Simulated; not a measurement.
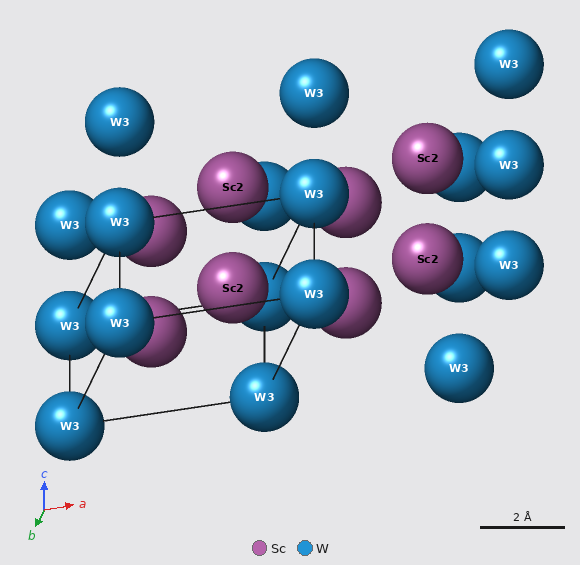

Crystalline Sc2W (a generated structure, set up in P6/mmm), before the relaxation. The picture is a spheres-only view of the cell of the calculation, repeated 2 × 1 × 2 with one cell outlined, seen from a free direction.

Case: cell and atoms relaxed tightly for response.

The calculation used DFT PBE, scalar-relativistic, plane waves, PAW.

Input
```yaml
crystal:
  lattice:
    - [4.8670121068, 0.0, 0.0]
    - [-2.4335060534, 4.214956125, 0.0]
    - [0.0, 0.0, 2.8405911026]
  atoms:
    - { symbol: Sc, position: [0.3333333333, 0.6666666667, 0.5] }
    - { symbol: Sc, position: [0.6666666667, 0.3333333333, 0.5] }
    - { symbol: W, position: [0.0, 0.0, 0.0] }
basis:
  ecutwfc: 420
kpoints:
  mp_grid: { grid: [12, 12, 14] }
hamiltonian:
  xc: pbe
scf:
  occupations: { method: fermi_dirac, width: 0.15 }
output:
  forces: true
  stress: true
  eigenvalues: true
relax:
  adjacent_minimum: "off"
  f_tol: 0.001
  max_steps: 60
  cell: { stress_tol: 0.01 }
```

### Where does the relaxation end?

The atoms keep their places relative to the cell (all moves are under 0.005 Å). The volume changes by +0.1 %, with a = b 4.867 → 4.884 Å (+0.4 %), c 2.841 → 2.823 Å (−0.6 %). Among the contacts that change: Sc1–Sc1 2.841 → 2.823 Å, W3–W3 2.841 → 2.823 Å, Sc1–Sc2 2.810 → 2.820 Å, Sc1–W3 3.149 → 3.153 Å. The space group stays P6/mmm (No. 191). After 4 accepted moves (5 points after the start) the energy has fallen by 0.5 meV per atom. All forces vanish by symmetry, so only the cell relaxes. Pressure: 0.04 GPa at the start and 0.00 GPa at the end. At 1 point the geometry stayed and the basis and grid were re-selected for the new cell (energy shift of less than 0.05 meV per atom at most each time).

Final geometry:

```
CELL_PARAMETERS angstrom
4.88412 0.00000 0.00000
-2.44206 4.22977 0.00000
0.00000 0.00000 2.82330
ATOMIC_POSITIONS crystal
Sc 0.33333 0.66667 0.50000
Sc 0.66667 0.33333 0.50000
W 0.00000 0.00000 0.00000
```

Cost: the PBE cell relaxation behind this (3 atoms in its input) took 67 s on one thread (processor not recorded). The program was a development build.
